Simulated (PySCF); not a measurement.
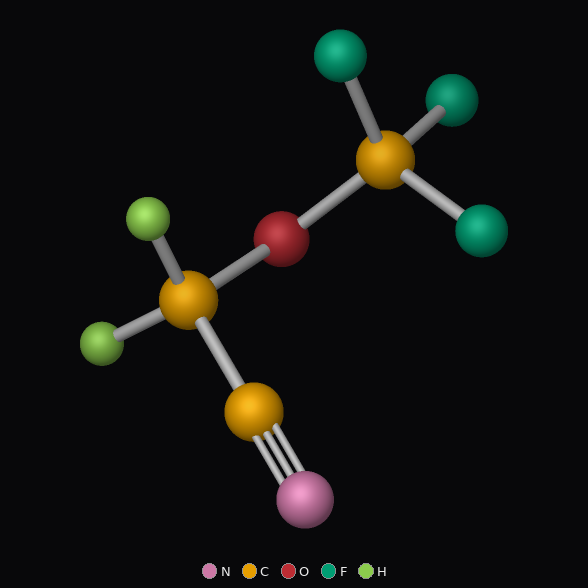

The computed structure is the end point of a GFN2-xTB optimisation. No frequency run is at hand to confirm it as a minimum.

Give the structural formula.

SMILES: N#CCOC(F)(F)F

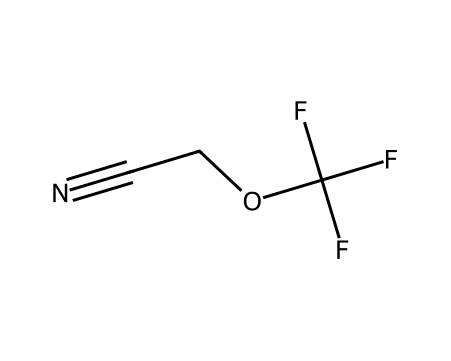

Time and hardware: the TDDFT CAM-B3LYP/def2-SVPD run behind this (10 atoms in its input) needed 36 s (wall time) on one thread (processor not recorded).
